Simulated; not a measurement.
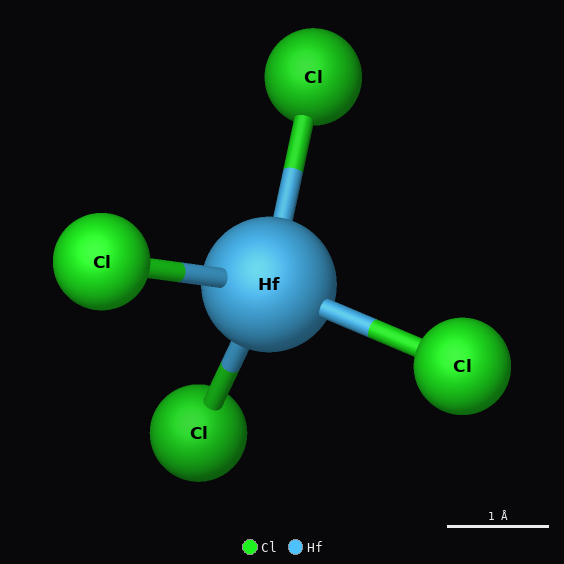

Starting geometry of the run.

The calculation was set up as follows.

```yaml
crystal:
  periodic: [false, false, false]
  atoms:
    - {symbol: Cl, position_ang: [-0.032837, -0.237833, 2.298442]}
    - {symbol: Hf, position_ang: [0.009956, -0.014728, -0.008269]}
    - {symbol: Cl, position_ang: [1.521601, -1.527057, -0.902855]}
    - {symbol: Cl, position_ang: [-2.102447, -0.435455, -0.864587]}
    - {symbol: Cl, position_ang: [0.653627, 2.141472, -0.564132]}
basis:
  gaussian: {orbitals: def2-SVP}
hamiltonian: {xc: {name: revPBE}, dispersion: d4}
md: {timestep: 2 fs, n_steps: 50, ensemble: nvt_nose_hoover, temperature: 1000, initial_velocities: maxwell_boltzmann, seed: 989}
```

Command:

```sh
dft run in.yaml --threads 4 --pin off --events-out ev --progress --plain --max-ram 10444MiB
```

Result (its end):

```
mean field -51382.15714622 eV, -1888.2594470466 hartree, gradient 5.7e-6 eV, S^2 0.000000; 1 other end points of the search recorded, 0 dependent functions left out
the calculation of the forces begins
reference -51382.15723754 eV, -1888.2594504027 hartree; 40, 40 occupied and 64, 64 virtual orbitals, 1094 factors
md step    50: t =   100.00 fs  T =   198.5 K  F+E_penalty+E_count = -51382.55645100 eV  E_kin = 0.076990 eV  conserved = -51382.55311032 eV  (44 SCF iters)
Total energy: -51382.55654232 eV, -1888.2741245827 hartree
Atom 0 at    -0.298747    -0.020732     2.229149 Å, force     0.212162    -0.292433     0.938289 eV/Å
Atom 1 at     0.056891    -0.020289    -0.041328 Å, force     0.244096     1.950588     0.756850 eV/Å
Atom 2 at     1.338843    -1.545312    -1.093563 Å, force     1.316986    -1.285748    -0.665053 eV/Å
Atom 3 at    -2.002756    -0.685529    -0.655742 Å, force    -1.656658    -0.231390    -0.746245 eV/Å
Atom 4 at     0.766292     2.220700    -0.346527 Å, force    -0.116586    -0.141017    -0.283841 eV/Å
Dipole moment:     0.048282    -0.115287    -0.085590 e Å
```

Self-consistency was reached.

A run of the calculation behind this (5 atoms in its input) took 75 s of wall time on 4 threads of Arm Neoverse V1. The host was shared with other jobs. The program was a development build.
